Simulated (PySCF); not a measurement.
# C₅H₄Cl (doublet): what the fields show

```xyz
10

C     2.7691    0.3644   -0.8959
C     1.8017   -0.0425   -0.3258
C     0.6241   -0.6189    0.3473
C    -0.4257    0.4284    0.4449
C    -1.5287    0.4837   -0.2925
Cl   -1.9522   -0.6916   -1.4711
H     0.2782   -1.4745   -0.2353
H     0.9447   -0.9463    1.3394
H    -0.2439    1.2295    1.1476
H    -2.2583    1.2724   -0.1946
```

Geometry: GFN2-xTB.

Computed with UKS B3LYP, pcH-1 on C Cl H, non-relativistic, mean-field spin-orbit, GIAO (PySCF).

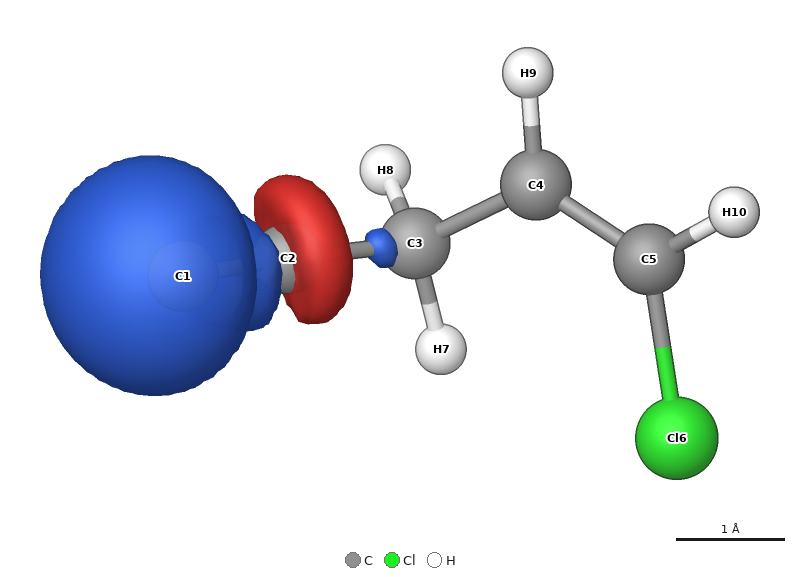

Figure 1. Isosurfaces of the spin density at +0.04 (blue) and −0.04 e/Å³ (red), seen at a tilt.

> Which atoms carry the spin?

The unpaired spin (1 electron) lies mostly on C1 (about 1.0), in electrons by Hirshfeld's partition.

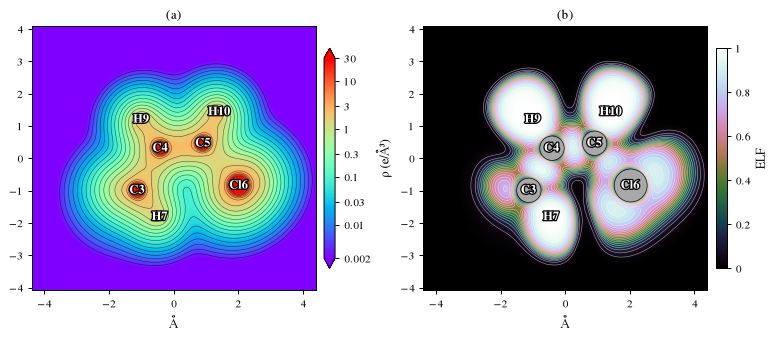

Figure 2. (a) total electron density; (b) ELF on the plane of atoms C3, C4 and C5. Grey discs cover the atomic cores in the ELF map.

> Interpret the plot.

- Atoms in the plane: C, Cl and H.
- C–Cl (1.72 Å): the density is about 1.5 e/Å³ at the midpoint; the ELF peaks at about 0.90 between the atoms; a covalent bond.
- C–H (1.08 Å): ρ is about 2.1 e/Å³ halfway; the ELF climbs to about 1 towards the hydrogen, as it does in any bond to H (a covalent bond by its length).
- C–C (1.33 Å): ρ at the midpoint is about 2.3 e/Å³; the ELF peaks at about 0.95 between the atoms; a multiple bond.
- The ELF also peaks beside Cl6, away from the bonds: non-bonding electrons, paired or unpaired.

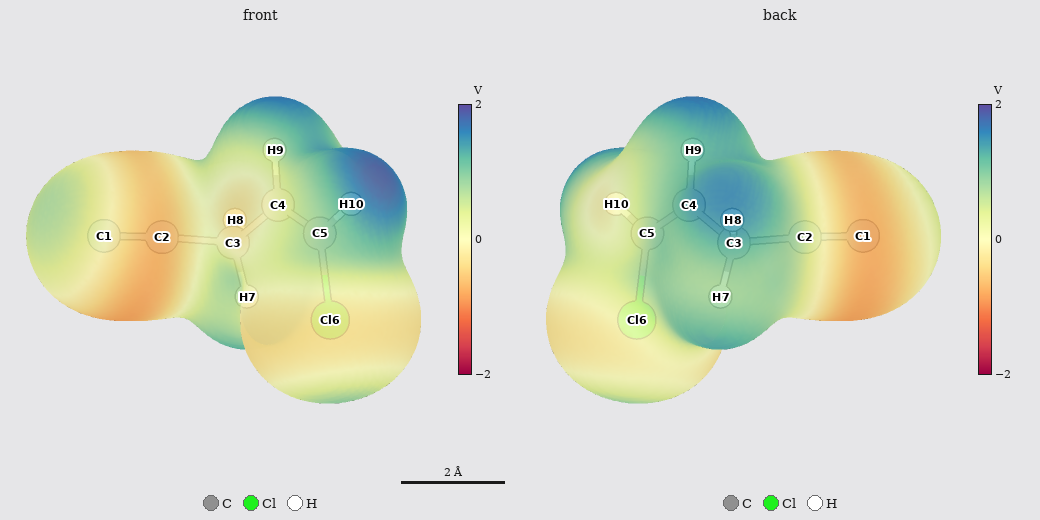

Figure 3. The electrostatic potential painted on the density surface at 0.004 e/bohr³, seen from the front and from behind; the colour scale runs from red (negative) to blue (positive).

> Which sites attract a positive test charge, and which a negative one?

A positive charge is drawn to the negative regions and a negative charge to the positive ones. The most negative region (about −0.8 V) lies over C1 and C2, the most positive (about +1.8 V) over H10. Cl6 shows a σ-hole: about +0.9 V at the tip opposite its bond, against about +0.1 V on its flanks.

Timing: the PySCF run behind this (10 atoms in its input) needed 45 s on one thread of Arm Neoverse V1, with a peak memory of 0.73 GiB. The host was shared, so the time is rough.
